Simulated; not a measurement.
**NbAl3Pb: one candidate structure**

Aim: relax NbAl3Pb from this start, KNbO3 type (P4mm, No. 99), and see where it ends.

Computed with an electronic-structure code (DFT PBE, scalar-relativistic, plane waves, PAW, unless a step's input says otherwise).

### 1 Starting point

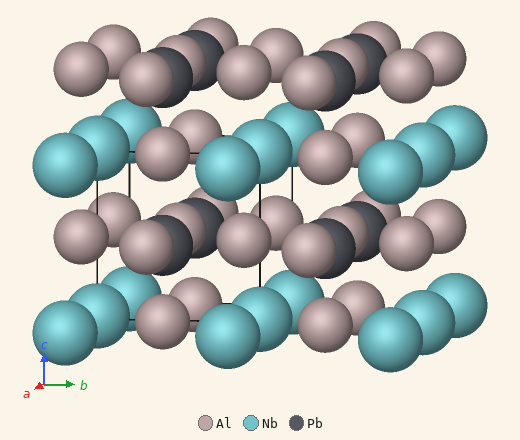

The starting structure, seen slightly off an axis (aluminium light grey, niobium teal, lead dark grey). 2×2×2 cells are drawn. Atoms on the faces are drawn again on the opposite ones.

Structure file:

```xyz
5
Lattice="4.2789 0.0000 0.0000 0.0000 4.2789 0.0000 0.0000 0.0000 4.3506" Properties=species:S:1:pos:R:3 pbc="T T T"
Al    2.1395    2.1395    0.1914
Al    2.1395    0.0000    2.3493
Al    0.0000    2.1395    2.3493
Nb    0.0000    0.0000    0.0783
Pb    2.1395    2.1395    2.1753
```

### 2 Probe: one point at the start

Input file input.yaml:

```yaml
crystal:
  lattice:
    - [4.2789011953, 0.0, 0.0]
    - [0.0, 4.2789011953, 0.0]
    - [0.0, 0.0, 4.3506445337]
  atoms:
    - { symbol: Al, position: [0.5, 0.5, 0.044] }
    - { symbol: Al, position: [0.5, 0.0, 0.54] }
    - { symbol: Al, position: [0.0, 0.5, 0.54] }
    - { symbol: Nb, position: [0.0, 0.0, 0.018] }
    - { symbol: Pb, position: [0.5, 0.5, 0.5] }
basis:
  ecutwfc: 420
kpoints:
  mp_grid: { grid: [4, 4, 4] }
hamiltonian:
  xc: pbe
scf:
  occupations: { method: gaussian, width: 0.1 }
  lower_state_search: "off"
output:
  forces: true
  stress: true
  eigenvalues: true
```

The run is started by

```console
> dft run input.yaml --threads 1 --pin off --max-ram 2560MiB --backend cpu --events-out ev --progress --plain --runs-dir out
```

What it wrote, cut to the lines that bear on the results:

```text
[...]
SCF converged after 6 iterations
Free energy (F): -18054.078880 eV
[...]
E sigma→0 (E₀):  -18054.065788 eV
Entropy (-TS):   -0.026184 eV (-5.237 meV/atom)
Fermi energy:    14.488185 eV
[...]
--- Forces (eV/Å), atoms counted from 1 ---
  atom   1  Al     0.00000000     0.00000000   -11.08855362
  atom   2  Al     0.00000000     0.00000000     1.83784465
  atom   3  Al     0.00000000     0.00000000     1.83784465
  atom   4  Nb     0.00000000     0.00000000     0.10109841
  atom   5  Pb     0.00000000     0.00000000     7.31175481
[...]
--- Stress (GPa, compression-positive) ---
       71.946685       0.000000       0.000000
        0.000000      71.946685       0.000000
        0.000000       0.000000      79.054987
  P = ⅓ Tr σ = 74.3161 GPa (743.161 kbar)
--- Band table (eV; the first three rows and the last of 18) ---
  k-point 0: bands = ["-40.5838", "-16.6878", "-16.6614", "-16.6614", "-6.6963", "-6.6448", "-5.9759", "-5.9759", "-5.9134", "-1.0493", "8.4438", "8.5349", "8.5349", "10.2698", "10.6167", "10.7407", "13.9505", "13.9505", "14.0260", "16.8108", "16.9726", "16.9726", "17.1467"]
[...]
```

Wall time 3.9 s (1 thread of Oxide Virtual Turin-like (Zen 5), shared host); peak memory 0.35 GiB.

The probe gives pressure 74.3 GPa, largest force 11.09 eV/Å, gap on this mesh none (metal). Stress or forces are large, so a loose relaxation on a coarse mesh comes first.

(Part 1 of 3 ends here.)
